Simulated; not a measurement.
# How bonds meet in amorphous 92TeO₂–8Bi₂O₃ (mol %)

Amorphous 92TeO₂–8Bi₂O₃ (mol %) at 6.03 g/cm³. 120 atoms were held at 1800 K for 1 ps with the machine-learned potential MACE-MP-0b2 and cooled to 300 K within 6.6 ps, a quench that leaves the atoms little time to order. After that cell and atoms were relaxed with PBEsol, which took the density from 5.69 to 6.03 g/cm³.

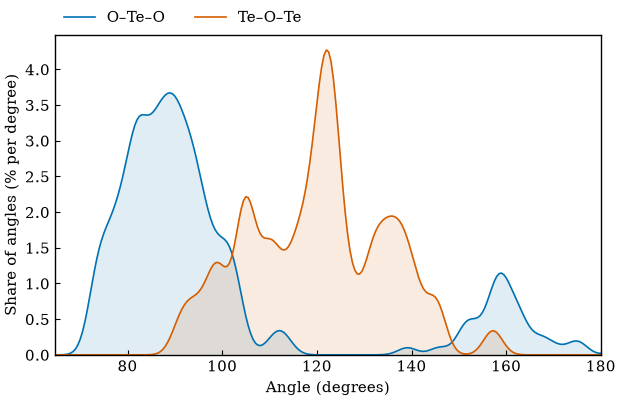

The O–Te–O angles average 98.9° with a standard deviation of 26.6°; 20 of the 35 Te atoms have four neighbours, 10 three and 5 five, counted to 2.4 Å. The Te–O–Te angles average 120.1° with a standard deviation of 14.5°. The curves are smoothed by 2°.

Unless a measurement is named, the values are calculated.

Cost of the run (cell relaxation, PBEsol, Bi6Te35O79, 120 atoms, k-mesh 1×1×1, cutoff 420 eV): 61 min of wall time on 4 threads of Intel Xeon Platinum 8259CL at 2.50GHz (Skylake/Cascade Lake), shared host.
